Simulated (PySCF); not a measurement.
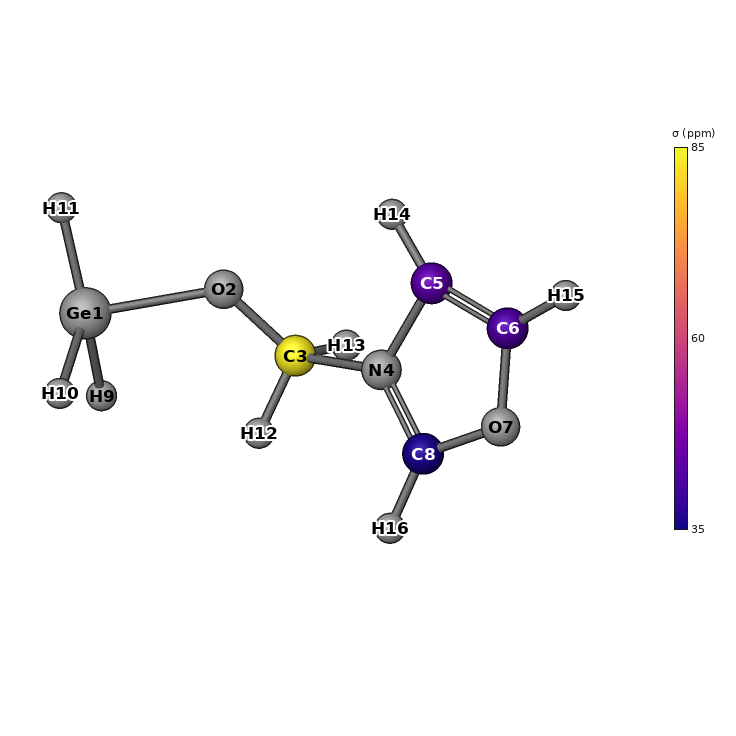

Atoms are coloured by their isotropic NMR shieldings (C only, the others grey). State: charge +1, singlet. Geometry: a frame of a GFN2-xTB molecular-dynamics simulation, not a minimum. Level of theory: GIAO PBE0/pcSseg-1 NMR shielding, non-relativistic, gas phase (PySCF 2.14.0).

List the isotropic NMR shieldings of the C atoms.

```csv
atom,σ (ppm)
C3,83.2
C5,43.4
C6,41.6
C8,36.0
```

Cost: the PBE0/pcSseg-1 NMR shielding run behind this (16 atoms in its input) took 83 s on one thread (processor not recorded).
